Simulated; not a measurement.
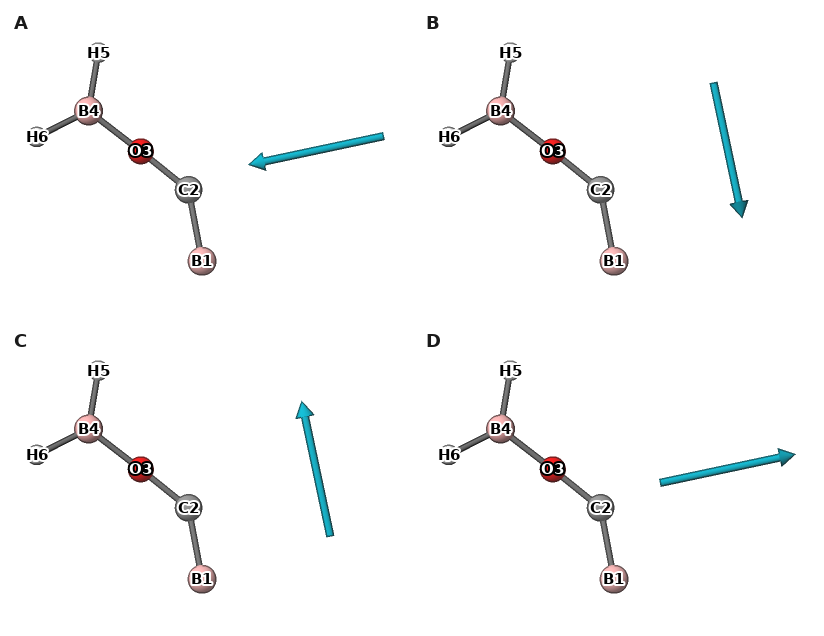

The same molecule four times, each with an arrow. Computed geometry: PBE-D4/def2-SVP optimisation. No frequency run is at hand to confirm it as a minimum. Properties computed with RKS PBE-D4/def2-SVP.

Which arrow points along the dipole moment, from the negative to the positive end?

C. The dipole moment is 2.01 D; it points from the side of B1 to the side of H5 (the outermost atoms at the two ends).

The run behind this (6 atoms in its input) took 9 s of wall time on 2 threads of Intel Xeon Platinum 8259CL. The host was shared with other jobs. The program was a development build.
